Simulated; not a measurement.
# Molecular dynamics of HfNH4O2F

- system: HfNH4O2F
- method: RHF/def2-SVP

One setting was made poor on purpose. It belongs to a series of runs on one base structure; here: dynamics from the start. Figures and captions count atoms from 1; the log counts them from 0 in places.

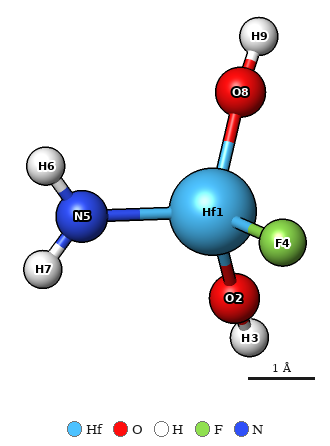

*The starting structure (ball-and-stick view, seen at a tilt; atoms are numbered from 1 in the order of the input). Sticks mark near contacts.*

Bond lengths as drawn: F–Hf 1.94 Å, Hf–N 2.05 Å, Hf–O 1.93 to 1.94 Å, H–N 1.01 Å and H–O 0.94 Å.

### Input
```yaml
crystal:
  periodic: [false, false, false]
  atoms:
    - { symbol: Hf, position_ang: [-0.162859, -0.021491, 0.106478] }
    - { symbol: O, position_ang: [-0.15174, 0.204507, 2.0284] }
    - { symbol: H, position_ang: [-0.136226, 0.232423, 2.965969] }
    - { symbol: F, position_ang: [1.679588, -0.139913, -0.490055] }
    - { symbol: "N", position_ang: [-1.05378, 1.632297, -0.725784] }
    - { symbol: H, position_ang: [-1.555454, 1.657501, -1.597202] }
    - { symbol: H, position_ang: [-1.053444, 2.561725, -0.341918] }
    - { symbol: O, position_ang: [-1.105678, -1.586791, -0.529965] }
    - { symbol: H, position_ang: [-1.529706, -2.389858, -0.765323] }
basis:
  gaussian: { orbitals: def2-SVP }
hamiltonian:
  xc: hf
md:
  timestep: 2.5
  n_steps: 40
  ensemble: nve
  temperature: 700.0
  initial_velocities: maxwell_boltzmann
  seed: 154838
```

Hardware: 1 thread of Arm Neoverse V1, 24 GiB of memory available, shared host.

Launch command:
```bash
dft run input.yaml --threads 1 --pin off --max-ram 2048MiB --backend cpu --events-out ev --progress --plain --runs-dir out
```

### Output
```
Engine: dft, aarch64-unknown-linux-gnu
Functional definition: HF
  exchange = exact_x
  correlation = 0
1134 factors; integrals over basis functions are off by at most 3.4e-4 eV
mean field evaluation 1: about -9609.7341 eV, gradient 6.5e1 eV
mean field evaluation 2: about -9609.8298 eV, gradient 6.5e1 eV
mean field evaluation 4: about -9617.4700 eV, gradient 2.8e0 eV
mean field evaluation 8: about -9617.5314 eV, gradient 2.8e-1 eV
mean field -9617.53162212 eV, -353.4377681159 hartree, gradient 7.0e-5 eV, S^2 0.000000; 0 other end points of the search recorded, 0 dependent functions left out
the calculation of the forces begins
reference -9617.53162212 eV, -353.4377681159 hartree; 24, 24 occupied and 84, 84 virtual orbitals, 1134 factors
md step     0: t =     0.00 fs  T =   700.0 K  F+E_penalty+E_count = -9617.53162212 eV  E_kin = 0.633374 eV  conserved = -9616.89824813 eV  (38 SCF iters)
these checks for a lower state are left out or cut short: starts, cluster_reference, orbital_swaps, neighbouring_geometries, increment
1134 factors; integrals over basis functions are off by at most 3.3e-4 eV
mean field evaluation 16: about -9617.2888 eV, gradient 1.2e0 eV
mean field -9617.29185520 eV, -353.4289568439 hartree, gradient 1.0e-5 eV, S^2 0.000000; 0 other end points of the search recorded, 0 dependent functions left out
[... from here on the field's lines of each further geometry are left out, up to the last ...]
md step     1: t =     2.50 fs  T =   666.3 K  F+E_penalty+E_count = -9617.29185520 eV  E_kin = 0.602925 eV  conserved = -9616.68893055 eV  (37 SCF iters)
md step     2: t =     5.00 fs  T =   596.0 K  F+E_penalty+E_count = -9616.84759493 eV  E_kin = 0.539307 eV  conserved = -9616.30828758 eV  (38 SCF iters)
md step     3: t =     7.50 fs  T =   824.7 K  F+E_penalty+E_count = -9617.00007103 eV  E_kin = 0.746184 eV  conserved = -9616.25388716 eV  (37 SCF iters)
md step     4: t =    10.00 fs  T =  1495.8 K  F+E_penalty+E_count = -9615.81898953 eV  E_kin = 1.353400 eV  conserved = -9614.46558948 eV  (37 SCF iters)
md step     5: t =    12.50 fs  T =  5506.2 K  F+E_penalty+E_count = -9613.34544515 eV  E_kin = 4.982151 eV  conserved = -9608.36329374 eV  (44 SCF iters)
md step     6: t =    15.00 fs  T =  2381.3 K  F+E_penalty+E_count = -9610.64259558 eV  E_kin = 2.154619 eV  conserved = -9608.48797615 eV  (49 SCF iters)
md step     7: t =    17.50 fs  T =  1223.9 K  F+E_penalty+E_count = -9609.79934664 eV  E_kin = 1.107408 eV  conserved = -9608.69193839 eV  (63 SCF iters)
md step     8: t =    20.00 fs  T =   772.7 K  F+E_penalty+E_count = -9609.06531508 eV  E_kin = 0.699134 eV  conserved = -9608.36618108 eV  (62 SCF iters)
md step     9: t =    22.50 fs  T =   619.1 K  F+E_penalty+E_count = -9608.20042582 eV  E_kin = 0.560183 eV  conserved = -9607.64024244 eV  (62 SCF iters)
md step    10: t =    25.00 fs  T =  1125.9 K  F+E_penalty+E_count = -9608.70140956 eV  E_kin = 1.018692 eV  conserved = -9607.68271746 eV  (65 SCF iters)
md step    11: t =    27.50 fs  T =  3147.6 K  F+E_penalty+E_count = -9607.06426540 eV  E_kin = 2.848001 eV  conserved = -9604.21626429 eV  (70 SCF iters)
md step    12: t =    30.00 fs  T = 15964.7 K  F+E_penalty+E_count = -9604.23997357 eV  E_kin = 14.445187 eV  conserved = -9589.79478696 eV  (90 SCF iters)
md step    13: t =    32.50 fs  T = 14286.5 K  F+E_penalty+E_count = -9602.92447270 eV  E_kin = 12.926712 eV  conserved = -9589.99776027 eV  (492 SCF iters)
md step    14: t =    35.00 fs  T = 16638.1 K  F+E_penalty+E_count = -9605.67279261 eV  E_kin = 15.054522 eV  conserved = -9590.61827055 eV  (142 SCF iters)
md step    15: t =    37.50 fs  T = 8507566.5 K  F+E_penalty+E_count = -9473.46317606 eV  E_kin = 7697.816256 eV  conserved = -1775.64691962 eV  (181 SCF iters)
md step    16: t =    40.00 fs  T = 35065218.9 K  F+E_penalty+E_count = -9592.99907114 eV  E_kin = 31727.711133 eV  conserved = 22134.71206183 eV  (271 SCF iters)
md step    17: t =    42.50 fs  T = 35063139.1 K  F+E_penalty+E_count = -9591.68041194 eV  E_kin = 31725.829245 eV  conserved = 22134.14883275 eV  (680 SCF iters)
md step    18: t =    45.00 fs  T = 35062855.0 K  F+E_penalty+E_count = -9591.43762110 eV  E_kin = 31725.572188 eV  conserved = 22134.13456682 eV  (601 SCF iters)
md step    19: t =    47.50 fs  T = 35062739.6 K  F+E_penalty+E_count = -9591.25773456 eV  E_kin = 31725.467777 eV  conserved = 22134.21004198 eV  (560 SCF iters)
md step    20: t =    50.00 fs  T = 35062675.8 K  F+E_penalty+E_count = -9591.28048776 eV  E_kin = 31725.410057 eV  conserved = 22134.12956915 eV  (521 SCF iters)
md step    21: t =    52.50 fs  T = 35062619.2 K  F+E_penalty+E_count = -9591.25984022 eV  E_kin = 31725.358833 eV  conserved = 22134.09899230 eV  (298 SCF iters)
md step    22: t =    55.00 fs  T = 35062587.1 K  F+E_penalty+E_count = -9591.25766766 eV  E_kin = 31725.329755 eV  conserved = 22134.07208698 eV  (257 SCF iters)
md step    23: t =    57.50 fs  T = 35062573.4 K  F+E_penalty+E_count = -9591.24310853 eV  E_kin = 31725.317435 eV  conserved = 22134.07432674 eV  (209 SCF iters)
md step    24: t =    60.00 fs  T = 35062587.4 K  F+E_penalty+E_count = -9591.22239368 eV  E_kin = 31725.330025 eV  conserved = 22134.10763134 eV  (256 SCF iters)
md step    25: t =    62.50 fs  T = 35062638.7 K  F+E_penalty+E_count = -9591.24515019 eV  E_kin = 31725.376519 eV  conserved = 22134.13136886 eV  (213 SCF iters)
md step    26: t =    65.00 fs  T = 35062690.5 K  F+E_penalty+E_count = -9591.20833523 eV  E_kin = 31725.423347 eV  conserved = 22134.21501140 eV  (216 SCF iters)
md step    27: t =    67.50 fs  T = 35062765.1 K  F+E_penalty+E_count = -9591.36203777 eV  E_kin = 31725.490870 eV  conserved = 22134.12883254 eV  (281 SCF iters)
md step    28: t =    70.00 fs  T = 35062791.7 K  F+E_penalty+E_count = -9591.41660224 eV  E_kin = 31725.514957 eV  conserved = 22134.09835504 eV  (267 SCF iters)
md step    29: t =    72.50 fs  T = 35062821.4 K  F+E_penalty+E_count = -9591.46546837 eV  E_kin = 31725.541836 eV  conserved = 22134.07636725 eV  (272 SCF iters)
md step    30: t =    75.00 fs  T = 35062810.5 K  F+E_penalty+E_count = -9591.44010712 eV  E_kin = 31725.531934 eV  conserved = 22134.09182685 eV  (275 SCF iters)
md step    31: t =    77.50 fs  T = 35062797.2 K  F+E_penalty+E_count = -9591.37779860 eV  E_kin = 31725.519938 eV  conserved = 22134.14213900 eV  (326 SCF iters)
md step    32: t =    80.00 fs  T = 35062784.1 K  F+E_penalty+E_count = -9591.37754496 eV  E_kin = 31725.508045 eV  conserved = 22134.13050018 eV  (280 SCF iters)
md step    33: t =    82.50 fs  T = 35062773.4 K  F+E_penalty+E_count = -9591.32896156 eV  E_kin = 31725.498385 eV  conserved = 22134.16942339 eV  (284 SCF iters)
md step    34: t =    85.00 fs  T = 35062790.9 K  F+E_penalty+E_count = -9591.40704765 eV  E_kin = 31725.514191 eV  conserved = 22134.10714310 eV  (292 SCF iters)
md step    35: t =    87.50 fs  T = 35062791.4 K  F+E_penalty+E_count = -9591.42587652 eV  E_kin = 31725.514651 eV  conserved = 22134.08877483 eV  (280 SCF iters)
md step    36: t =    90.00 fs  T = 35062801.3 K  F+E_penalty+E_count = -9591.43261651 eV  E_kin = 31725.523630 eV  conserved = 22134.09101395 eV  (279 SCF iters)
md step    37: t =    92.50 fs  T = 35062803.0 K  F+E_penalty+E_count = -9591.39802464 eV  E_kin = 31725.525147 eV  conserved = 22134.12712215 eV  (230 SCF iters)
md step    38: t =    95.00 fs  T = 35062776.2 K  F+E_penalty+E_count = -9591.29632904 eV  E_kin = 31725.500928 eV  conserved = 22134.20459887 eV  (221 SCF iters)
md step    39: t =    97.50 fs  T = 35062754.1 K  F+E_penalty+E_count = -9591.35053840 eV  E_kin = 31725.480947 eV  conserved = 22134.13040834 eV  (280 SCF iters)
the calculation of the forces begins
reference -9591.32971613 eV, -352.4748658309 hartree; 24, 24 occupied and 84, 84 virtual orbitals, 1120 factors
1120 factors; integrals over basis functions are off by at most 3.3e-4 eV
mean field evaluation 1408: about -9591.3297 eV, gradient 6.8e-5 eV
mean field evaluation 1440: about -9591.3297 eV, gradient 3.5e-7 eV
mean field evaluation 1472: about -9582.5720 eV, gradient 8.8e0 eV
mean field evaluation 1504: about -9581.8832 eV, gradient 5.6e0 eV
mean field evaluation 1536: about -9577.5438 eV, gradient 4.7e1 eV
mean field evaluation 1568: about -9567.4144 eV, gradient 4.9e1 eV
mean field evaluation 1600: about -9591.3037 eV, gradient 1.0e0 eV
mean field evaluation 1632: about -9591.3296 eV, gradient 1.2e-2 eV
mean field evaluation 1664: about -9591.3297 eV, gradient 3.2e-3 eV
mean field -9591.32971613 eV, -352.4748658309 hartree, gradient 1.1e-9 eV, S^2 0.000000; 2 other end points of the search recorded, 0 dependent functions left out
the calculation of the forces begins
reference -9591.32971613 eV, -352.4748658309 hartree; 24, 24 occupied and 84, 84 virtual orbitals, 1120 factors
md step    40: t =   100.00 fs  T = 35062715.9 K  F+E_penalty+E_count = -9591.32971613 eV  E_kin = 31725.446359 eV  conserved = 22134.11664264 eV  (1134 SCF iters)
```

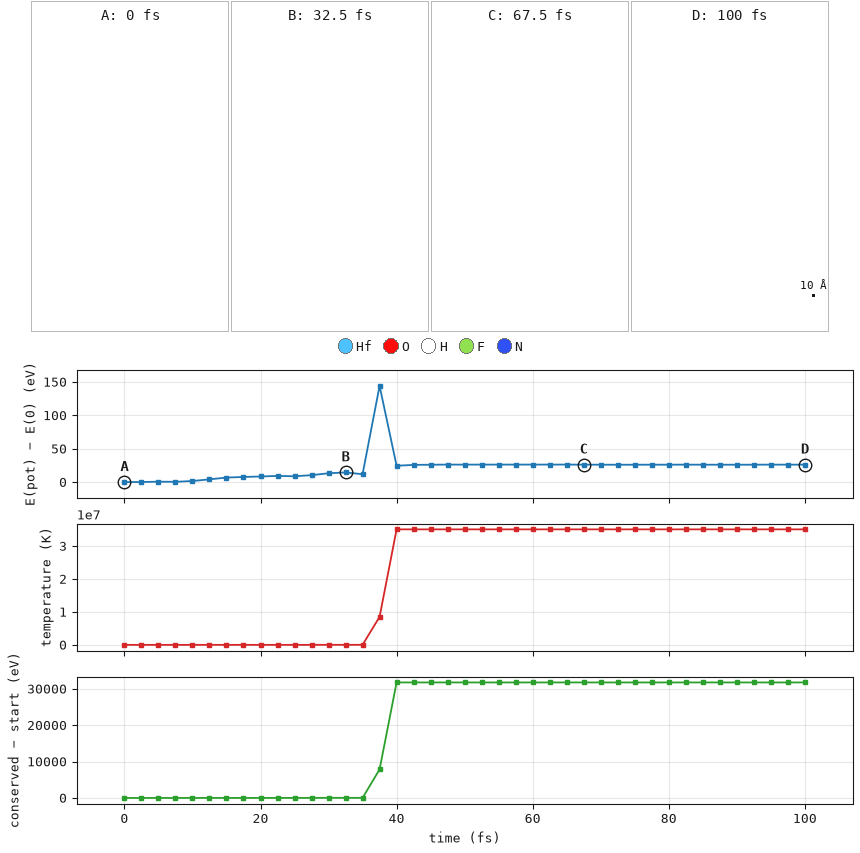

*Frames of the molecular dynamics (ball-and-stick, seen at a tilt) above the curves, on which the letters mark them.*

The trajectory kept here has 41 frames over 100 fs. The temperature starts at 700 K, ranges from 596 to 35065219 K and averages 35062731 K over the second half. The potential energy ends 26.202 eV above its first value. The conserved quantity stays within 32000 eV. After an unweighted best fit of the last frame on the first, the root-mean-square displacement is 471.74 Å, and H7 has moved furthest (1330.40 Å).

```
Total energy: -9591.32971613 eV, -352.4748658309 hartree
Atom 0 at    -0.087956    -0.151933     0.151747 Å, force     0.364281     0.108175    -1.073439 eV/Å
Atom 1 at    -0.243120     0.231281     1.944015 Å, force    -0.438008     1.239036     3.825361 eV/Å
Atom 2 at    -0.323316     0.490374     2.893399 Å, force     0.241654    -0.702615    -2.193013 eV/Å
Atom 3 at     1.689536     0.132486    -0.475823 Å, force     0.131931    -0.125456    -0.259683 eV/Å
Atom 4 at   -39.927654   -94.613956   -29.039156 Å, force     0.000083     0.000225     0.000059 eV/Å
Atom 5 at    -9.234324    28.339257   -13.304610 Å, force     0.001394    -0.004704     0.002217 eV/Å
Atom 6 at   536.691039  1330.949611   393.574600 Å, force    -0.000001    -0.000003    -0.000001 eV/Å
Atom 7 at    -1.191813    -1.618161    -0.297836 Å, force    -0.419157    -0.408240    -0.057783 eV/Å
Atom 8 at    -1.856380    -2.259444    -0.092979 Å, force     0.117824    -0.106418    -0.243719 eV/Å
Dipole moment:   -92.257210  -239.669412   -65.174114 e Å
```

### Trajectory as extended XYZ (Å, eV, eV/Å), 11 of the 41 frames kept, from step=0 to step=40
```
9
Properties=species:S:1:pos:R:3:forces:R:3 step=0 time_fs=0.0 energy=-9617.53162 temperature=700.0
Hf   -0.1629   -0.0215    0.1065    0.0003   0.0018   0.0046
O    -0.1517    0.2045    2.0284    0.0004  -0.0023  -0.0057
H    -0.1362    0.2324    2.9660   -0.0016   0.0016   0.0014
F     1.6796   -0.1399   -0.4901    0.0010  -0.0013  -0.0022
N    -1.0538    1.6323   -0.7258   -0.0118   0.0079  -0.0132
H    -1.5555    1.6575   -1.5972    0.0110   0.0006   0.0176
H    -1.0534    2.5617   -0.3419   -0.0002  -0.0078  -0.0038
O    -1.1057   -1.5868   -0.5300    0.0024   0.0003   0.0038
H    -1.5297   -2.3899   -0.7653   -0.0015  -0.0008  -0.0026
9
Properties=species:S:1:pos:R:3:forces:R:3 step=4 time_fs=10.0 energy=-9615.81899 temperature=1495.8
Hf   -0.1684   -0.0114    0.1179   -0.4752  -1.0226  -0.8540
O    -0.1576    0.2509    2.0281    0.0794   0.1161  -3.7426
H    -0.1694    0.2153    2.9128   -0.0373  -0.1082   4.1185
F     1.6254   -0.2365   -0.5483    0.3722   0.1885   0.0526
N    -1.0493    1.6421   -0.7042   -2.5470 -15.9293  -8.4377
H    -1.5093    1.8325   -1.5721   -0.0856  -0.3969  -0.2097
H    -0.9308    2.3537   -0.3376    2.6411  16.6664   8.7068
O    -1.0136   -1.6277   -0.5983    0.0929   0.1237   0.2721
H    -1.0928   -2.5268   -0.8784   -0.0405   0.3624   0.0939
9
Properties=species:S:1:pos:R:3:forces:R:3 step=8 time_fs=20.0 energy=-9609.06531 temperature=772.7
Hf   -0.1746   -0.0069    0.1268    0.8427  -1.5036   0.2225
O    -0.1621    0.2925    2.0440   -0.0245  -0.4200   0.3063
H    -0.1900    0.2310    2.9861    0.0393   0.1034  -0.3413
F     1.5882   -0.3240   -0.6037    0.1338   0.3901   0.2797
N    -1.0787    1.5371   -0.7768    2.1043  -1.4037   4.3388
H    -1.4285    2.1103   -1.3864   -2.6661   4.3030  -4.5133
H    -0.6319    4.0970    0.5020   -0.2222  -1.9672  -0.8255
O    -0.9174   -1.6522   -0.6480    0.0127   0.0169   0.3994
H    -0.7084   -2.5223   -0.9671   -0.2200   0.4812   0.1335
9
Properties=species:S:1:pos:R:3:forces:R:3 step=12 time_fs=30.0 energy=-9604.23997 temperature=15964.7
Hf   -0.1765   -0.0097    0.1367    1.0082   0.1694   0.3063
O    -0.1667    0.3099    2.0567    0.0164  -0.4308   4.0003
H    -0.1849    0.3214    3.0854    0.0960  -0.0448  -4.3219
F     1.5588   -0.3919   -0.6451    0.1465   0.5838   0.4800
N    -1.1074    1.5824   -0.7971   -1.3020   3.5594  -1.6351
H    -1.7853    3.3308   -1.8519    1.5540  -2.1132   2.5515
H    -0.5990    3.5938    0.3840   -0.7372  -1.6850  -1.6793
O    -0.8271   -1.6548   -0.6667   -0.4181  -0.5088   0.1013
H    -0.4459   -2.4316   -1.0653   -0.3638   0.4702   0.1968
9
Properties=species:S:1:pos:R:3:forces:R:3 step=16 time_fs=40.0 energy=-9592.99907 temperature=35065218.9
Hf   -0.1727   -0.0158    0.1466    0.3951  -2.4229  -0.9328
O    -0.1695    0.3041    2.0656   -0.0843   0.0094  -1.7216
H    -0.1611    0.4288    2.9919    0.0072  -0.0854   0.4842
F     1.5364   -0.4282   -0.6629   -0.4477   1.2028   0.7380
N    -2.6346   -2.2610   -1.8370    0.2092   0.6883   0.2078
H    -2.9341    7.0706   -3.5967    0.0090  -0.0239   0.0135
H    20.5226   54.9903   15.1369   -0.0009  -0.0019  -0.0007
O    -0.7714   -1.6599   -0.6614    0.3468   0.3423   1.0189
H    -0.3247   -2.3223   -1.1881   -0.4344   0.2912   0.1927
9
Properties=species:S:1:pos:R:3:forces:R:3 step=20 time_fs=50.0 energy=-9591.28049 temperature=35062675.8
Hf   -0.1631   -0.0313    0.1548    0.7615  -0.5317  -0.5268
O    -0.1763    0.2975    2.0279   -0.2218  -0.2623  -2.7627
H    -0.1354    0.4204    2.9236    0.1177   0.2309   2.7482
F     1.5086   -0.4126   -0.6504    0.4684   0.9540   0.3011
N    -8.8504  -17.6538   -6.3710    0.0020   0.0050   0.0015
H    -4.0015   10.6696   -5.2416    0.0123  -0.0378   0.0189
H   106.5507  267.6503   78.2099    0.0000  -0.0001   0.0000
O    -0.7452   -1.6519   -0.6216   -1.4509   0.6911   0.9941
H    -0.4090   -2.2402   -1.2550    0.3109  -1.0491  -0.7743
9
Properties=species:S:1:pos:R:3:forces:R:3 step=24 time_fs=60.0 energy=-9591.22239 temperature=35062587.4
Hf   -0.1498   -0.0501    0.1596   -0.3882   0.0944  -1.3402
O    -0.1891    0.2968    1.9860    0.1723   0.1643   3.6893
H    -0.1100    0.2964    2.9655   -0.2209   0.0054  -2.0709
F     1.5056   -0.3492   -0.6230    1.6168   0.5962  -0.2575
N   -15.0659  -33.0460  -10.9046    0.0006   0.0017   0.0005
H    -5.0567   14.2315   -6.8677    0.0063  -0.0202   0.0098
H   192.5788  480.3102  141.2828    0.0000   0.0000   0.0000
O    -0.7763   -1.6506   -0.5738   -1.0265  -0.8223  -0.3374
H    -0.6457   -2.3437   -1.2093   -0.1604  -0.0195   0.3064
9
Properties=species:S:1:pos:R:3:forces:R:3 step=28 time_fs=70.0 energy=-9591.41660 temperature=35062791.7
Hf   -0.1378   -0.0691    0.1582   -0.1400  -0.9785  -0.4714
O    -0.2016    0.3032    2.0229    0.1242  -0.3957   1.2278
H    -0.1368    0.1744    2.9794   -0.1353   0.3101  -1.2779
F     1.5737   -0.2540   -0.6044    0.4571   0.4992   0.0844
N   -21.2814  -48.4381  -15.4383    0.0003   0.0008   0.0002
H    -6.1057   17.7734   -8.4841    0.0038  -0.0126   0.0060
H   278.6069  692.9700  204.3558    0.0000   0.0000   0.0000
O    -0.8651   -1.6825   -0.5365   -0.5475  -0.9649  -0.4158
H    -1.0215   -2.5473   -0.9595    0.2374   1.5416   0.8467
9
Properties=species:S:1:pos:R:3:forces:R:3 step=32 time_fs=80.0 energy=-9591.37754 temperature=35062784.1
Hf   -0.1264   -0.0931    0.1543    0.8672  -1.0923   0.5590
O    -0.2121    0.2961    2.0598   -0.0200  -0.0664  -4.6825
H    -0.2082    0.1882    2.9541    0.0068  -0.2334   3.1112
F     1.6633   -0.1341   -0.5813   -1.1183   0.2878   0.4931
N   -27.4968  -63.8301  -19.9719    0.0002   0.0004   0.0001
H    -7.1508   21.3030  -10.0946    0.0026  -0.0087   0.0041
H   364.6349  905.6299  267.4287    0.0000   0.0000   0.0000
O    -0.9737   -1.6968   -0.4865    0.2334   1.1037   0.6187
H    -1.3963   -2.5402   -0.5282    0.0280   0.0089  -0.1038
9
Properties=species:S:1:pos:R:3:forces:R:3 step=36 time_fs=90.0 energy=-9591.43262 temperature=35062801.3
Hf   -0.1104   -0.1224    0.1528    1.3232   0.0260   0.1900
O    -0.2237    0.2665    2.0131   -0.1953  -0.0703   0.5232
H    -0.2830    0.3110    2.9731    0.1043  -0.0008  -1.1197
F     1.7030   -0.0002   -0.5357   -1.1604  -0.0446   0.3148
N   -33.7122  -79.2220  -24.5055    0.0001   0.0003   0.0001
H    -8.1935   24.8242  -11.7010    0.0019  -0.0063   0.0030
H   450.6630 1118.2898  330.5017    0.0000   0.0000   0.0000
O    -1.0790   -1.6638   -0.4022    0.8370   1.3780   0.0229
H    -1.6513   -2.3561   -0.1922   -0.9108  -1.2825   0.0658
9
Properties=species:S:1:pos:R:3:forces:R:3 step=40 time_fs=100.0 energy=-9591.32972 temperature=35062715.9
Hf   -0.0880   -0.1519    0.1517    0.3643   0.1082  -1.0734
O    -0.2431    0.2313    1.9440   -0.4380   1.2390   3.8254
H    -0.3233    0.4904    2.8934    0.2417  -0.7026  -2.1930
F     1.6895    0.1325   -0.4758    0.1319  -0.1255  -0.2597
N   -39.9277  -94.6140  -29.0392    0.0001   0.0002   0.0001
H    -9.2343   28.3393  -13.3046    0.0014  -0.0047   0.0022
H   536.6910 1330.9496  393.5746    0.0000   0.0000   0.0000
O    -1.1918   -1.6182   -0.2978   -0.4192  -0.4082  -0.0578
H    -1.8564   -2.2594   -0.0930    0.1178  -0.1064  -0.2437
```

### Summary

```csv
quantity,value
outcome,finished
mean temperature over the second half,35062731 K
trajectory,"40 steps, 100 fs"
ensemble,nve
temperature in the input,700.0 K
time step,2.5 fs
potential energy (last step),−9591.3297 eV
mean-field energy (last step),−9591.3297 eV
largest force (length of the vector) (last step),4.045 eV/Å
wall time,6 min
peak memory,0.25 GiB
```

### Remarks

A deliberately poor setting: time step. So short a trajectory is not equilibrated. The integration failed: the conserved energy drifts or the temperature runs away, so the later frames and the averages aren't results; the time step is too long for this system.
